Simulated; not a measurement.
# C2H2AlF (SMILES C#[C][AlH][F]): what the fields show

```xyz
6

C    -1.6499   -1.2372   -0.9922
C    -1.8172   -0.1516   -0.4593
Al   -2.0443    1.5603    0.3340
F    -3.0539    1.6803    1.6501
H    -1.5054   -2.1967   -1.4589
H    -1.3401    2.8691   -0.1731
```

Geometry: PBE0-D3(BJ)/def2-SVP.

Theory: isolated molecule in a Gaussian basis; Kohn-Sham density functional theory, functional PBE0.

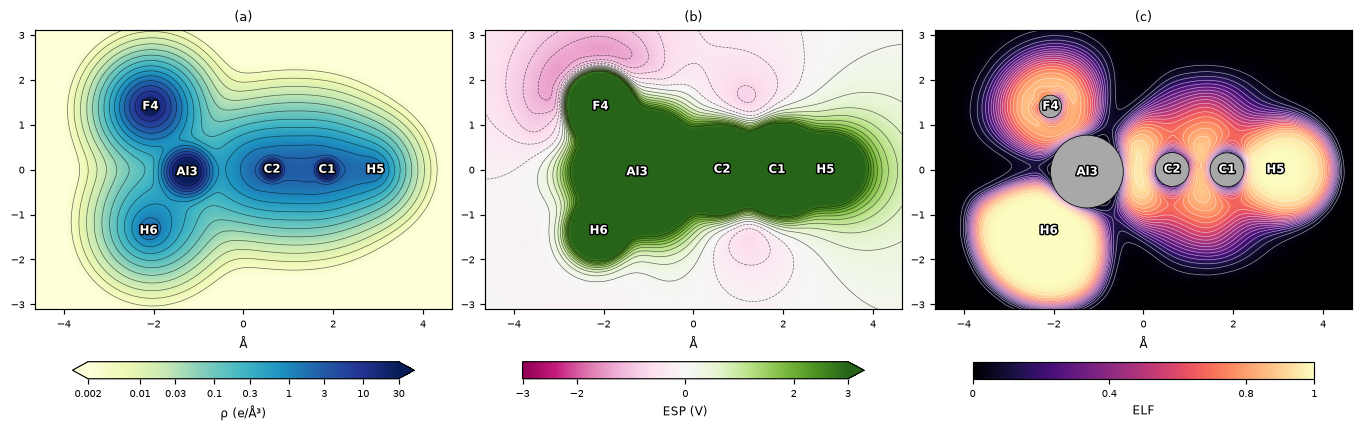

Figure 1. (a) electron density; (b) electrostatic potential; (c) ELF on the molecular plane. Grey discs cover the atomic cores in the ELF map.

Question: Read the bonding off the picture.

Answer: Atoms in the plane: C, Al, F and H.
C–C (1.22 Å): ρ at the midpoint is about 2.8 e/Å³; the ELF peaks at about 0.85 between the atoms (a multiple bond).
Al–F (1.66 Å): ρ is about 0.89 e/Å³ halfway; the ELF peaks at about 0.85 in the valence shell of F, 0.6 Å from its nucleus, and is about 0.35 at the midpoint.
C–Al (1.90 Å): ρ at the midpoint is about 0.75 e/Å³; the ELF peaks at about 0.95 between the atoms; a polar covalent bond.
C–H (1.08 Å): the density is about 2.1 e/Å³ at the midpoint; the ELF climbs to about 1 towards the hydrogen, as it does in any bond to H: a covalent bond by its length.
Al–H (1.57 Å): ρ is about 0.58 e/Å³ halfway; the ELF climbs to about 1 towards the hydrogen.
The ELF also peaks beside F4, away from the bonds: lone-pair regions.
In this plane, outside the dense part of the molecule, the potential is most negative (−1.4 V) near F4.

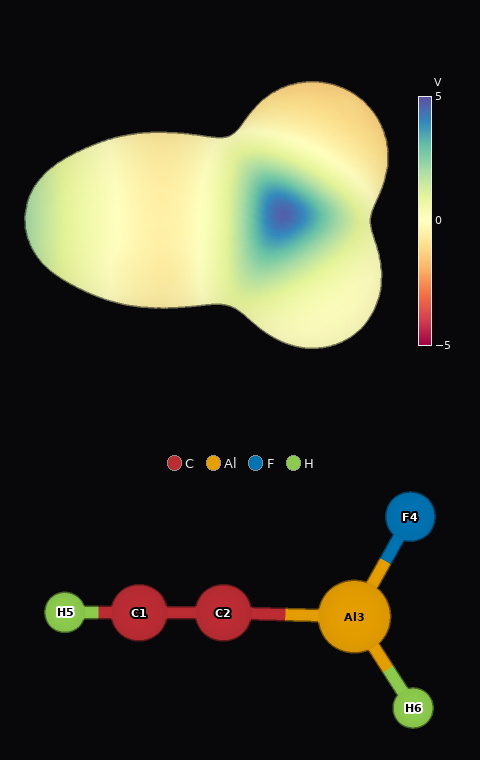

Figure 2. The electrostatic potential painted on the density surface at 0.002 e/bohr³, seen across its widest extent; the colour scale runs from red (negative) to blue (positive). The bare structure is drawn below in the same view.

Question: Where is the surface potential most negative and most positive?

Answer: The most negative region (about −1.3 V) lies over F4, the most positive (about +4.5 V) over Al3.

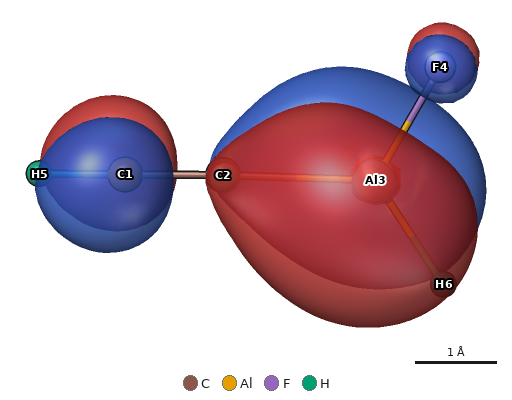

Figure 3. One frontier orbital at ±0.1 Å⁻³ᐟ² (blue and red are the two phases), seen at a tilt.

Question: Which orbital is it: HOMO or LUMO?

Answer: The LUMO, at −1.66 eV. By Hirshfeld shares it lies mainly on Al3 (about 60 %), C1 (about 15 %) and C2 (about 15 %); it changes sign across the molecular plane (π type); π-antibonding (a node) across C1–C2.

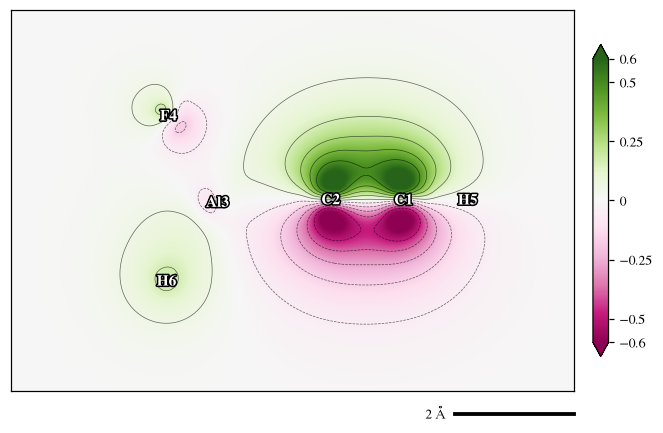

Figure 4. One frontier orbital on the molecular plane (values in Å⁻³ᐟ²; the overall sign is arbitrary).

Question: Which orbital is it: HOMO or LUMO?

Answer: The HOMO, at −8.51 eV. By Hirshfeld shares it lies mainly on C1 (about 45 %) and C2 (about 45 %); it is symmetric in the molecular plane (an in-plane orbital: σ, lone-pair or in-plane π type).

Time and hardware: the run behind this (6 atoms in its input) took 3.9 s on 2 threads of Intel Xeon at 2.7 GHz. The command was `dft run input.yaml --threads 2 --pin off --max-ram 4350MiB --events-out events.jsonl --progress --plain --runs-dir runs`. The host was shared with other jobs. The program was a development build.
